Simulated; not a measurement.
**C2H6OSi (SMILES C[SiH]1CO1): density, localisation and related maps**

```xyz
10

C    -1.0370    1.1696   -0.0720
Si    0.2438   -0.0740   -0.5615
C     1.0918   -1.1562    0.6074
O    -0.0394   -1.6694   -0.1937
H    -0.6256    2.1820   -0.0955
H    -1.4037    0.9627    0.9349
H    -1.8837    1.1373   -0.7628
H     0.8309    0.1830   -1.8979
H     2.0325   -1.6494    0.3703
H     0.8735   -1.1366    1.6739
```

Geometry: PBE0-D4/def2-TZVP.

Level of theory: RKS PBE0-D4/def2-TZVPP.

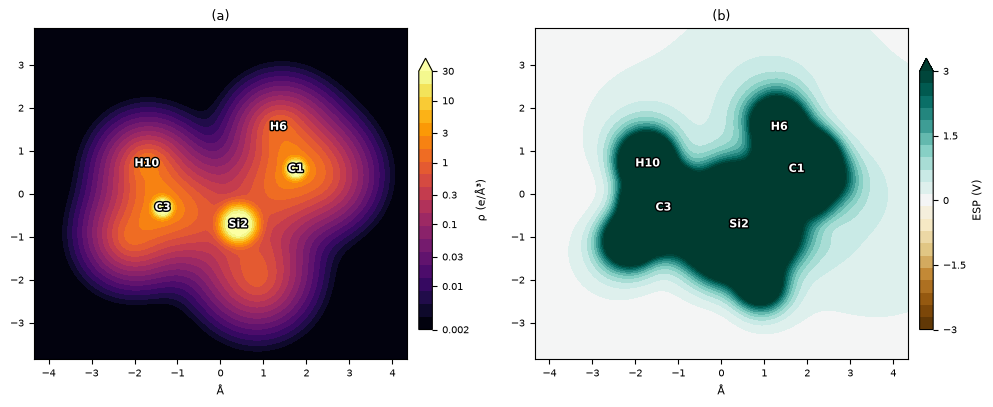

Figure 1. (a) total electron density; (b) molecular electrostatic potential on the plane of atoms Si2, C3 and H10.

Question: What do the fields say about this system?

Answer: The plane passes through C, Si and H nuclei.
C–Si (1.80 Å): ρ is about 0.93 e/Å³ halfway.
C–H (1.09 Å): ρ at the midpoint is about 2 e/Å³.
C–Si (1.85 Å): ρ at the midpoint is about 1 e/Å³.
The potential has no marked negative region in this plane.

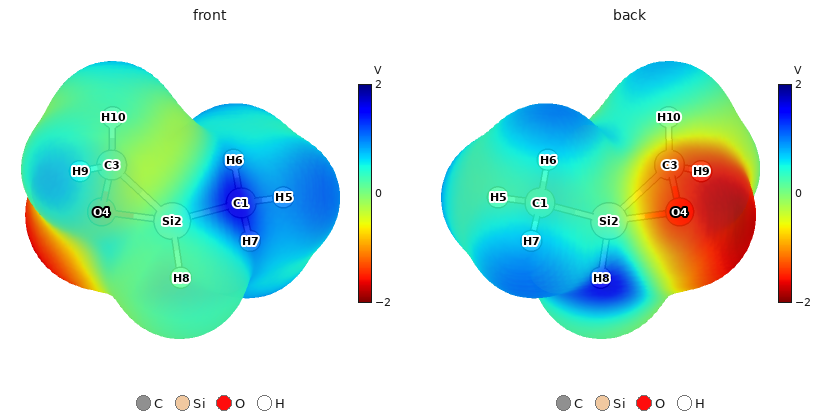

Figure 2. The molecular electrostatic potential painted on the density surface at 0.002 e/bohr³, seen from the front and from behind; the colour scale runs from red (negative) to blue (positive).

Question: Which sites attract a positive test charge, and which a negative one?

Answer: A positive charge is drawn to the negative regions and a negative charge to the positive ones. The most negative region (about −1.8 V) lies over O4, the most positive (about +1.5 V) over Si2. O4 is a likely acceptor of a hydrogen bond.

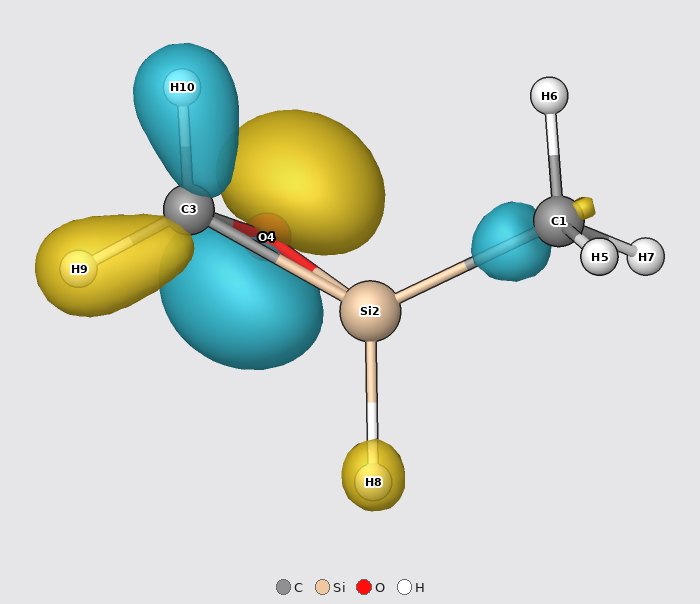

Figure 3. The HOMO−1 at ±0.2 Å⁻³ᐟ² (yellow and cyan are the two phases), seen across its widest extent.

Question: Where does this orbital lie, and at what energy?

Answer: Its weight (Hirshfeld) is mainly on O4 (about 60 %) and C3 (about 10 %). Its energy is −7.94 eV.

The PBE0-D4/def2-TZVPP single point behind this (10 atoms in its input) needed 3.1 s on 2 threads of Arm Neoverse V2. The command was `dft run in.yaml --threads 2 --pin off --events-out ev --progress --plain --max-ram 4352MiB`. The host was shared, and the program was a development build.
